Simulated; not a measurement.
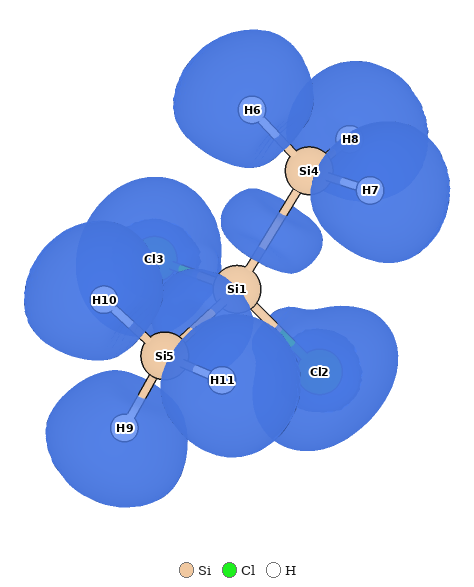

Figure 1: Cl₂H₆Si₃ (SMILES [Si](Cl)(Cl)([SiH3])[SiH3]). Isosurface of the ELF at 0.75 (blue), seen at an oblique angle. Core shells and regions of very low density are left out.

Method: Hartree-Fock, Gaussian basis def2-SVP.

```tsv
atom	x (Å)	y (Å)	z (Å)
Si	0.0330	-0.7364	0.3082
Cl	0.0308	-2.5192	-0.7786
Cl	0.1364	-1.2099	2.3390
Si	-2.0409	0.3303	-0.0695
Si	2.0065	0.4358	-0.2510
H	-2.0904	1.5850	0.7175
H	-2.1659	0.6489	-1.5115
H	-3.1345	-0.5747	0.3476
H	3.1787	-0.4101	0.0645
H	2.0609	1.6932	0.5314
H	1.9854	0.7571	-1.6976
```

Question: Identify the bonds, lone pairs and shells in this picture.

Answer: The surface consists of two regions between bonded Si–Si atoms (shared pairs), six regions around hydrogen nuclei and two regions on Cl in which the atom's valence shell and bonds are merged.

Values along some short contacts:
Si–Cl (2.09 Å): the ELF peaks at about 0.90 between the atoms; a shared but strongly polarised pair. Si–Si (2.36 Å): the ELF peaks at about 1 between the atoms, as expected for a shared electron pair.

Timing: the run behind this (11 atoms in its input) took 9.3 s on 4 threads of Arm Neoverse V1, with a peak memory of 0.3 GiB. The command was `dft run input.yaml --threads 4 --pin off --max-ram 10240MiB --backend cpu --events-out ev --progress --plain --runs-dir out`. The host was shared, and the program was a development build.
